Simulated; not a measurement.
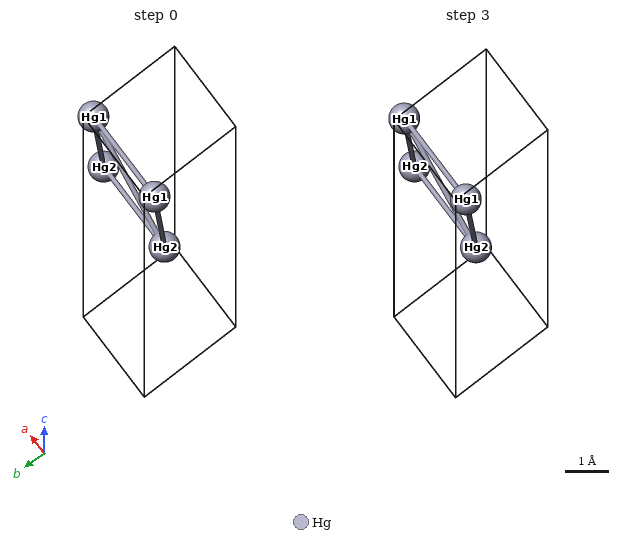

The structure of a crystal of Hg (built on the hcp type) before (left) and after (right) a relaxation, at one scale.

The picture is a ball-and-stick view of the cell of the calculation, repeated 2 × 1 × 1 with one cell outlined, seen from a free direction.

Case: volume 31.266 Å^3/atom.

Theory: DFT r2SCAN, scalar-relativistic, plane waves, PAW. (plane-wave cutoff 600 eV; k-point mesh 14 × 14 × 8; occupations gaussian; smearing width 0.05 eV; no spin polarisation; cell relaxed at fixed volume; force threshold 0.01 eV/Å; at most 40 steps)

Describe what moved and what it gained.

Answer. Over 2 accepted moves (3 points after the start) the energy falls by 0.4 meV per atom. All forces vanish by symmetry, so only the cell relaxes. Pressure: −1.24 GPa at the start and −1.24 GPa at the end. The SCF was repeated once at an unchanged geometry on a basis and grid sized afresh for the cell, which shifted the energy by less than 0.05 meV per atom at most. No atom moves by more than 0.005 Å relative to the cell. The drawn cell changes at constant volume: a = b 3.569 → 3.599 Å (+0.8 %), c 5.670 → 5.576 Å (−1.7 %). Some distances before and after: Hg1–Hg1 3.569 → 3.599 Å, Hg1–Hg2 3.505 → 3.477 Å. The space group stays P6_3/mmc (No. 194). The run took roughly 120 core-seconds on a shared host.
